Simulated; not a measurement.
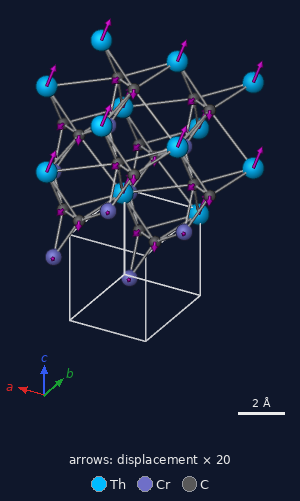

A relaxation of solid ThCrC₂ (built on the CeNiC2 type) (coarse preliminary run). The starting structure is drawn; purple arrows show the displacements (the part carried along by the change of the cell is left out), 20 times their true length.

The picture is a ball-and-stick view of the cell of the calculation, repeated 2 × 2 × 2 with one cell outlined, seen from a free direction.

Case: volume 16.386 Å^3/atom.

Computed with an electronic-structure code, DFT PBEsol, scalar-relativistic, plane waves, PAW. (plane-wave cutoff 420 eV; k-point mesh 4 × 6 × 6; occupations gaussian; smearing width 0.05 eV; collinear spin; cell relaxed at fixed volume; force threshold 0.04 eV/Å; at most 40 steps)

Question: Which element moves most?

Answer: Thorium: up to 0.054 Å, against 0.025 Å for carbon.

Question: Describe the change and its energy.

Answer: The largest move relative to the cell is that of the Th atom, 0.054 Å along [0 1 1]. By element the largest moves are Th 0.054 Å, C 0.025 Å, Cr 0.011 Å. The drawn cell changes at constant volume: a 4.220 → 4.184 Å (−0.9 %), b = c 4.005 → 4.023 Å (+0.5 %). Among the contacts that change: Cr–Th 3.466 → 3.415 Å, C–Th 3.166 → 3.117 Å, C–Th 2.724 → 2.763 Å, C–C 1.432 → 1.462 Å. The space group stays Amm2 (No. 38). After 3 accepted moves (5 points after the start) the energy has fallen by 4.8 meV per atom. Largest force component: 0.69 eV/Å at the start, 0.032 eV/Å at the end. Pressure: −19.77 GPa at the start and −21.53 GPa at the end. The line search rejected the trial step at point 1 of the run. At 1 point the geometry stayed and the basis and grid were re-selected for the new cell (energy shift of less than 0.05 meV per atom at most each time). Cost: 32 s on 4 threads of Arm Neoverse V1, with other jobs on the host, peak memory 0.52 GiB.

Limits of the set-up: the k-point mesh is coarse for a cell with partly filled bands.
